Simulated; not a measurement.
# CsPbCl3 in I4/mcm, a phase reached by a soft mode: a soft mode frozen in, part 2 of 3

Which phase does CsPbCl3 in I4/mcm, a phase reached by a soft mode fall into along its unstable mode, and how much energy does it gain?

DFT PBE, scalar-relativistic, plane waves, PAW; PAW set soft_1.

So far. Step 4 (The mode frozen in, largest atomic shift 0.14 Å): The run ends at a pressure of -0.01 GPa, with forces up to 0.0043 eV/Å. Step 5 (Energy along the mode, all amplitudes (two of the runs …): The lowest of the steps tried is at 0.14 Å, 0.08 meV/atom below the parent; the bottom of the well need not coincide with a step.

The structure was built from a prototype and need not be the compound's stable phase.

## (6) Relaxing from the distorted cell

Starting from the lowest point found, all atoms and the cell are let go, so that strain and other modes of the same symmetry can join in.

File input.yaml:

```yaml
crystal:
  lattice:
    - [-3.9836070604, 3.9836070604, 5.797659647]
    - [3.9836070604, -3.9836070604, 5.797659647]
    - [3.9836070604, 3.9836070604, -5.797659647]
  atoms:
    - { symbol: Cs, position: [0.7578676951, 0.25, 0.5078676951] }
    - { symbol: Cs, position: [0.2421323049, 0.75, 0.4921323049] }
    - { symbol: Pb, position: [0.0, 0.0, 0.0] }
    - { symbol: Pb, position: [0.5, 0.5, 0.0] }
    - { symbol: Cl, position: [0.8027137324, 0.3027137324, 0.1177186568] }
    - { symbol: Cl, position: [0.1972862676, 0.6972862676, 0.8822813432] }
    - { symbol: Cl, position: [0.7675720142, 0.75, 0.0175720142] }
    - { symbol: Cl, position: [0.2324279858, 0.25, -0.0175720142] }
    - { symbol: Cl, position: [0.3150049244, 0.1972862676, 0.5] }
    - { symbol: Cl, position: [0.6849950756, 0.8027137324, 0.5] }
kpoints:
  mp_grid: { grid: [6, 6, 6] }
hamiltonian:
  xc: pbe
  pseudopotentials: { kind: paw, paw: { folder: soft_1 } }
scf:
  occupations: { method: fixed }
output:
  forces: true
  stress: true
  eigenvalues: true
relax:
  adjacent_minimum: "off"
  f_tol: 0.002
  max_steps: 120
  cell: { stress_tol: 0.03 }
```

Launch:

```
> dft run input.yaml --threads 8 --pin off --max-ram 16384MiB --backend cpu --events-out ev --progress --plain --runs-dir out
```

Numbers of over 12 decimals in the logs are rounded to 6 here.

The log of the run:

```text
[...]
Crystal: 10 atoms, lattice volume = 368.015 Å³
Basis set: ecut = 420 eV, 7207 PW (Γ), exchange–correlation on 120×120×120 points (8 copies of the dense FFT grid, shifted against one another)
Bands: 54, of which v1, the nominal top of the filled ones, is band 44 counted from 1 (43 counted from 0)
Symmetry: 4 space group operations
[...]
k-points: 68 of 216
[...]
SCF iter   1: F=—  HF=-41654.231916 eV  |F-HF|=—  |Δ(HF+E_count)|=         —  Δρ=2.31e-2  dr2=4.80e0  ethr=3.10e-3  ⟨swp⟩=6.3  Hψ=13946  notcnv=0  defer=451
[...]
SCF iter   8: F=-41651.920984 eV  HF=-41651.920984 eV  |F-HF|=3.00e-8  |Δ(HF+E_count)|=   7.05e-7  Δρ=2.41e-6  dr2=3.52e-8  ethr=1.14e-10  ⟨swp⟩=19.3  Hψ=26334  notcnv=0
SCF 1 converged in 8 iterations: F = -41651.920984 eV  dr2 = 3.52e-8
[...]
relax step   1: F+E_penalty+E_count = -41651.92098411 eV  Δ(F+E_penalty+E_count) = +0.000e0 eV  max|allowed force component| = 2.809e-3 eV/Å  Δτ_max = 0.0000 Å  P = -0.008 GPa  Ω = 368.015 Å³  (8 SCF iters, dr2 threshold 1.00e-7 eV, accepted)
Crystal: 10 atoms, lattice volume = 367.960 Å³
Basis set: ecut = 420 eV, 7203 PW (Γ), exchange–correlation on 120×120×120 points (8 copies of the dense FFT grid, shifted against one another)
[...]
iter 1 solved again at ethr=6.22e-8 eV; its pass at ethr=3.10e-3 eV (dr2=5.47e-5 eV) is discarded
[...]
SCF iter   5: F=-41651.921148 eV  HF=-41651.921148 eV  |F-HF|=2.91e-10  |Δ(HF+E_count)|=   1.39e-8  Δρ=4.65e-7  dr2=8.66e-10  ethr=5.41e-12  ⟨swp⟩=14.0  Hψ=23286  notcnv=0
SCF 2 converged in 5 iterations: F = -41651.921148 eV  dr2 = 8.66e-10
relax step   2: F+E_penalty+E_count = -41651.92114821 eV  Δ(F+E_penalty+E_count) = -1.641e-4 eV  max|allowed force component| = 2.208e-3 eV/Å  Δτ_max = 0.0035 Å  P = -0.000 GPa  Ω = 367.960 Å³  energy of the carried Pulay correction = +2.563e-6 eV  (5 SCF iters, dr2 threshold 4.76e-9 eV, accepted)
Crystal: 10 atoms, lattice volume = 368.135 Å³
Basis set: ecut = 420 eV, 7215 PW (Γ), exchange–correlation on 120×120×120 points (8 copies of the dense FFT grid, shifted against one another)
[...]
SCF iter   7: F=-41651.921371 eV  HF=-41651.921371 eV  |F-HF|=6.55e-11  |Δ(HF+E_count)|=  4.15e-10  Δρ=9.37e-8  dr2=3.62e-11  ethr=1.00e-12  ⟨swp⟩=15.5  Hψ=23408  notcnv=0
SCF 3 converged in 7 iterations: F = -41651.921371 eV  dr2 = 3.62e-11
[...]
relax step   3: F+E_penalty+E_count = -41651.92137142 eV  Δ(F+E_penalty+E_count) = -2.232e-4 eV  max|allowed force component| = 2.666e-3 eV/Å  Δτ_max = 0.0107 Å  P = +0.003 GPa  Ω = 368.135 Å³  energy of the carried Pulay correction = -5.553e-6 eV  (7 SCF iters, dr2 threshold 3.05e-10 eV, accepted)
[...]
relax step   4: F+E_penalty+E_count = -41651.92153715 eV  Δ(F+E_penalty+E_count) = -1.657e-4 eV  max|allowed force component| = 2.420e-3 eV/Å  Δτ_max = 0.0159 Å  P = -0.001 GPa  Ω = 368.220 Å³  energy of the carried Pulay correction = -9.516e-6 eV  (7 SCF iters, dr2 threshold 4.44e-10 eV, accepted)
[...]
relax step   5: F+E_penalty+E_count = -41651.92157028 eV  Δ(F+E_penalty+E_count) = -3.313e-5 eV  max|allowed force component| = 7.843e-3 eV/Å  Δτ_max = 0.0766 Å  P = +0.001 GPa  Ω = 368.278 Å³  energy of the carried Pulay correction = -1.218e-5 eV  (8 SCF iters, dr2 threshold 3.66e-10 eV, accepted)
[...]
relax step   6: F+E_penalty+E_count = -41651.92172044 eV  Δ(F+E_penalty+E_count) = -1.502e-4 eV  max|allowed force component| = 5.276e-3 eV/Å  Δτ_max = 0.0408 Å  P = -0.005 GPa  Ω = 368.402 Å³  energy of the carried Pulay correction = -1.792e-5 eV  (7 SCF iters, dr2 threshold 3.84e-9 eV, accepted)
[...]
relax step   7: F+E_penalty+E_count = -41651.92175710 eV  Δ(F+E_penalty+E_count) = -3.666e-5 eV  max|allowed force component| = 2.024e-3 eV/Å  Δτ_max = 0.0056 Å  P = +0.007 GPa  Ω = 368.193 Å³  energy of the carried Pulay correction = -8.223e-6 eV  (6 SCF iters, dr2 threshold 1.74e-9 eV, accepted)
[...]
relax step   8: F+E_penalty+E_count = -41651.92177601 eV  Δ(F+E_penalty+E_count) = -1.891e-5 eV  max|allowed force component| = 3.240e-4 eV/Å  Δτ_max = 0.0035 Å  P = +0.000 GPa  Ω = 368.306 Å³  energy of the carried Pulay correction = -1.346e-5 eV  (6 SCF iters, dr2 threshold 2.56e-10 eV, accepted)
[...]
relax step   9: F+E_penalty+E_count = -41651.92177968 eV  Δ(F+E_penalty+E_count) = -3.672e-6 eV  max|allowed force component| = 1.349e-4 eV/Å  Δτ_max = 0.0048 Å  P = +0.001 GPa  Ω = 368.304 Å³  energy of the carried Pulay correction = -1.340e-5 eV  (7 SCF iters, accepted)
Basis set: ecut = 420 eV, 7215 PW (Γ), exchange–correlation on 120×108×120 points (8 copies of the dense FFT grid, shifted against one another)
[...]
SCF iter   1: F=—  HF=-41651.921854 eV  |F-HF|=—  |Δ(HF+E_count)|=         —  Δρ=1.11e-5  dr2=2.24e-8  ethr=1.73e-7  ⟨swp⟩=4.0  Hψ=25227  notcnv=0  defer=544
eigensolver tolerance schedule: the retry pair's looser diagonalisation over-reported the residual by 6825.45 of it (diagonalisation noise at 0.62 of the residual, at the tolerance the schedule requests for it); recorded, not acted on — ethr = c·dr2/N_el stays at c = 1.0e-1
[...]
SCF iter   2: F=—  HF=-41651.921795 eV  |F-HF|=—  |Δ(HF+E_count)|=   5.96e-5  Δρ=5.63e-6  dr2=5.92e-9  ethr=2.54e-11  ⟨swp⟩=3.2  Hψ=8482  notcnv=0  defer=530
[...]
SCF iter   4: F=-41651.921800 eV  HF=-41651.921800 eV  |F-HF|=1.46e-11  |Δ(HF+E_count)|=  2.40e-10  Δρ=7.79e-8  dr2=1.42e-11  ethr=1.00e-12  ⟨swp⟩=19.4  Hψ=25983  notcnv=0
SCF 10 converged in 4 iterations: F = -41651.921800 eV  dr2 = 1.42e-11
relax step  10: F+E_penalty+E_count = -41651.92180036 eV  Δ(F+E_penalty+E_count) = -2.068e-5 eV  max|allowed force component| = 1.358e-4 eV/Å  Δτ_max = 0.0000 Å  P = +0.001 GPa  Ω = 368.304 Å³  stress off target by 1.58e-3 GPa  SCF on the basis re-selected at this cell (its energy is not comparable with the rows above)  (4 SCF iters)
basis re-selected at this cell: Δ(F+E_penalty+E_count) = -2.068e-5 eV, ΔP = -0.000 GPa vs the last step (what re-selecting the basis moved, of the pressure what is left beyond the Pulay correction that the steps carried, after the strain that the cell walked since its last selection, with what the two solves' SCF thresholds leave and, on support functions, any second-order correction that the steps lacked; it is no measure of the basis error at this ecutwfc). The dense FFT grid was sized anew with the basis: this SCF ran on 60×54×60 points, the steps before it on 60×60×60, so part of this shift can come from that change (see relax.cell in the input reference). [rest of the remark cut]
SCF converged after 4 iterations
Free energy (F): -41651.921800 eV
[...]
Internal energy: -41651.921800 eV  (E = F + TS)
E sigma→0 (E₀):  -41651.921800 eV
Fermi energy:    3.013654 eV
[...]
--- Forces (eV/Å), atoms counted from 1 ---
  atom   1  Cs     0.00000000    -0.00011480     0.00000000
  atom   2  Cs     0.00000000     0.00011480     0.00000000
  atom   3  Pb    -0.00000000    -0.00000000     0.00000000
  atom   4  Pb     0.00000000     0.00000000     0.00000000
  atom   5  Cl    -0.00013582    -0.00006988     0.00004798
  atom   6  Cl     0.00013582     0.00006988    -0.00004798
  atom   7  Cl     0.00000000    -0.00004356     0.00000000
  atom   8  Cl     0.00000000     0.00004356     0.00000000
  atom   9  Cl     0.00013582    -0.00006988    -0.00004798
  atom  10  Cl    -0.00013582     0.00006988     0.00004798
  max |Σ_I F_I| component: 0.00e0 eV/Å
--- Stress (GPa, compression-positive) ---
        0.000547       0.000000      -0.000919
        0.000000       0.001584       0.000000
       -0.000919       0.000000      -0.000323
  P = ⅓ Tr σ = 0.0006 GPa (0.006 kbar)
--- Band table (eV; the first three rows and the last of 68) ---
  k-point 0: bands = [... 40 lower, 1.4170, 1.4431, 1.4644, 3.0137, 5.4399, 5.6003, 5.6382, 7.2359, ... 6 higher]
  k-point 1: bands = [... 40 lower, 1.3648, 1.4414, 1.4970, 2.7350, 5.5412, 5.6944, 6.2835, 7.4539, ... 6 higher]
  k-point 2: bands = [... 40 lower, 1.2471, 1.4390, 1.5236, 2.4592, 5.7446, 5.8655, 6.8996, 7.4347, ... 6 higher]
  k-point 67: bands = [... 40 lower, 1.2895, 1.3798, 1.8708, 2.3974, 5.9710, 5.9777, 6.2364, 8.1439, ... 6 higher]
--- Relaxed structure (9 steps of the walk, 9 accepted, 1 SCFs on fresh bases) ---
  F+E_penalty+E_count = -41651.92180036 eV   max|allowed force component| = 1.358e-4 eV/Å   (the final SCF, on the basis selected at the relaxed cell)
  cell:  # Å, volume = 368.3044 Å³
    - [-3.984052, 4.009798, 5.789778]
    - [3.959660, -4.009798, 5.773018]
    - [3.984052, 4.009798, -5.789778]
  atoms:
    - { symbol: Cs, position: [0.760827, 0.25, 0.510827] }
    - { symbol: Cs, position: [0.239173, 0.75, 0.489173] }
    - { symbol: Pb, position: [0, 0, 0] }
    - { symbol: Pb, position: [0.500000, 0.5, -1.0842021724855044e-17] }
    - { symbol: Cl, position: [0.796308, 0.297186, 0.113248] }
    - { symbol: Cl, position: [0.203692, 0.702814, 0.886752] }
    - { symbol: Cl, position: [0.776216, 0.750000, 0.026216] }
    - { symbol: Cl, position: [0.223784, 0.25, -0.026216] }
    - { symbol: Cl, position: [0.316062, 0.202814, 0.499123] }
    - { symbol: Cl, position: [0.683938, 0.797186, 0.500877] }
```

The job ended after 2.2 min (8 threads of Arm Neoverse V1, shared host; peak memory 1.9 GiB; 18 min of CPU time).

Relaxation path:

```csv
step,energy less that of the first step (eV),largest force component (eV/Å),pressure (GPa),volume (Å³)
1,0.0000,0.0028,-0.01,368.02
2,-0.0002,0.0022,0.00,367.96
3,-0.0004,0.0027,0.00,368.13
4,-0.0006,0.0024,0.00,368.22
5,-0.0006,0.0078,0.00,368.28
6,-0.0007,0.0053,0.00,368.40
7,-0.0008,0.0020,0.01,368.19
8,-0.0008,0.0003,0.00,368.31
9,-0.0008,0.0001,0.00,368.30
10*,-0.0008,0.0001,0.00,368.30
```

Relaxation steps marked * repeat the geometry before them on a plane-wave basis chosen anew for their cell, so energy and pressure can jump there.

Forces are held to the 4 operations that the run works with; a distortion that breaks them can't arise in this run.

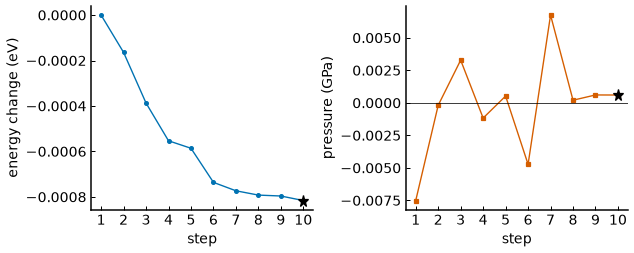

Energy and pressure along the relaxation. Stars mark steps on a basis chosen anew.

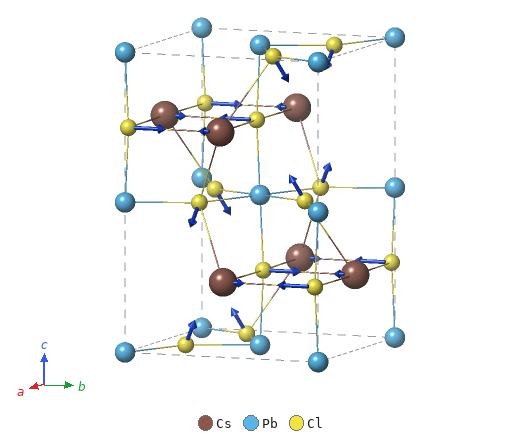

Displacements in the relaxation, exaggerated, measured against the changing cell; the longest in the cell stands for 0.07 Å. Some periodic images of atoms are drawn too.

```csv
cell as run,before,after,change
a (Å),8.084,8.092,+0.1 %
b (Å),8.084,8.068,-0.2 %
c (Å),8.084,8.092,+0.1 %
α (°),120.95,121.11,+0.1 %
β (°),120.95,120.59,-0.3 %
γ (°),88.36,88.62,+0.3 %
volume (Å³/atom),36.80,36.83,+0.1 %
```

The atoms that moved most (Å, as changes of fractional coordinates times the final cell):

```csv
atom,dx,dy,dz,length
Cl8,0.000,-0.069,0.000,0.069
Cl7,0.000,0.069,0.000,0.069
Cl10,-0.014,0.021,-0.043,0.050
Cl5,-0.014,-0.021,-0.043,0.050
Cl9,0.014,-0.021,0.043,0.050
Cl6,0.014,0.021,0.043,0.050
Cs1,0.000,0.024,0.000,0.024
Cs2,0.000,-0.024,0.000,0.024
```

This step gave:

| Quantity | Value |
| --- | --- |
| pressure | 6.03e-4 GPa |
| gap on the k-mesh | 2.426 eV |
| volume per atom | 36.83 Å³ |

The distorted start has space group C2/c; the relaxation ends in C2/c.

## (7) The new phase in its own primitive cell

The relaxed structure is symmetrised, reduced to its primitive cell and relaxed tightly, as its phonons need.

File input.yaml:

```yaml
crystal:
  lattice:
    - [7.0004749978, -4.0097979879, 0.0]
    - [7.0004749978, 4.0097979879, 0.0]
    - [-4.4793597075, 0.0, 6.5603487143]
  atoms:
    - { symbol: Cs, position: [0.2391729349, 0.7608270651, 0.25] }
    - { symbol: Cs, position: [0.7608270651, 0.2391729349, 0.75] }
    - { symbol: Pb, position: [0.5, 0.0, 0.0] }
    - { symbol: Pb, position: [0.0, 0.5, 0.5] }
    - { symbol: Cl, position: [0.6839378465, 0.7963084292, 0.6830606309] }
    - { symbol: Cl, position: [0.3160621535, 0.2036915708, 0.3169393691] }
    - { symbol: Cl, position: [0.2237844287, 0.7762155713, 0.75] }
    - { symbol: Cl, position: [0.7762155713, 0.2237844287, 0.25] }
    - { symbol: Cl, position: [0.2036915708, 0.3160621535, 0.8169393691] }
    - { symbol: Cl, position: [0.7963084292, 0.6839378465, 0.1830606309] }
kpoints:
  mp_grid: { grid: [6, 6, 6] }
hamiltonian:
  xc: pbe
  pseudopotentials: { kind: paw, paw: { folder: soft_1 } }
scf:
  occupations: { method: fixed }
output:
  forces: true
  stress: true
  eigenvalues: true
relax:
  adjacent_minimum: "off"
  f_tol: 0.001
  max_steps: 60
  cell: { stress_tol: 0.01 }
```

The log of the run:

```text
[...]
Crystal: 10 atoms, lattice volume = 368.304 Å³
Basis set: ecut = 420 eV, 7215 PW (Γ), exchange–correlation on 108×108×108 points (8 copies of the dense FFT grid, shifted against one another)
Bands: 54, of which v1, the nominal top of the filled ones, is band 44 counted from 1 (43 counted from 0)
Symmetry: 4 space group operations
[...]
k-points: 68 of 216
[...]
- { symbol: Pb, position: [0.5, 0.0, 0.0] }
    - { symbol: Pb, position: [0.0, 0.5, 0.5] }
    - { symbol: Cl, position: [0.6839378465, 0.796308, 0.6830606309] }
    - { symbol: Cl, position: [0.316062, 0.203692, 0.316939] }
    - { symbol: Cl, position: [0.2237844287, 0.776216, 0.75] }
    - { symbol: Cl, position: [0.7762155713, 0.223784, 0.25] }
    - { symbol: Cl, position: [0.2036915708, 0.316062, 0.816939] }
    - { symbol: Cl, position: [0.796308, 0.6839378465, 0.183061] }
[key lines of the parts left out:]
SCF converged after 5 iterations
Free energy (F): -41651.921800 eV
Fermi energy:    3.013655 eV
P = ⅓ Tr σ = 0.0006 GPa (0.006 kbar)
```

Run time: 30 s. Hardware: 8 threads; peak memory 1.8 GiB; 4 min of CPU time.

Little changed from the start: no atom moved by 0.005 Å and no cell edge by 0.1 %.

This step gave:

```
direct gap on mesh : 2.426 eV
```

The largest force component left is 0.14 meV/Å and the pressure is 0.001 GPa, within the tolerances set. The cell now holds 36.83 Å³/atom.

(Part 2 of 3 ends here.)

[Logs are printed without paths, hosts, clocks, repeated set-up lines and the standing remarks that a program may print on its own settings, such as how far it seeks lower states.]

[Hosts, paths, dates, database ids (printed as entryN), source tags and the programs' standing remarks are cut or masked in the printed files.]
